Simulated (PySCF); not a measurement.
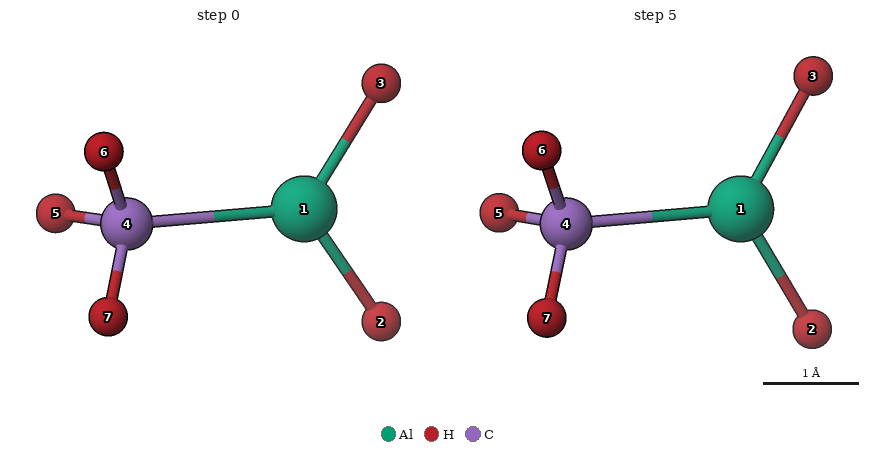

The structure of CH5Al before (left) and after (right) a relaxation, at one scale.

Style: ball-and-stick. Shown at a tilt.

The start comes from GFN2-xTB.

Level of theory: PBE0-D3(BJ)/def2-SVP geometry optimisation, gas phase (PySCF). 

Describe what moved and what it gained.

The largest move after the best rigid fit is that of H2, 0.10 Å. By element the largest moves are H 0.10 Å, C 0.03 Å, Al 0.02 Å. Some distances before and after: Al1–H2 1.551 → 1.594 Å, Al1–C4 1.985 → 1.956 Å, C4–H5 1.097 → 1.106 Å. Bond angles that change, for instance: H2–Al1–H3 112.5° → 118.6°, Al1–C4–H5 113.2° → 109.5°, H2–Al1–C4 123.8° → 120.5°. The energy falls by 0.058 eV in 5 geometry steps. The largest force component goes from 0.67 to 0.0081 eV/Å.

Cost: the PBE0-D3(BJ)/def2-SVP geometry optimisation behind this (7 atoms in its input) took 4.3 s on one thread (processor not recorded).
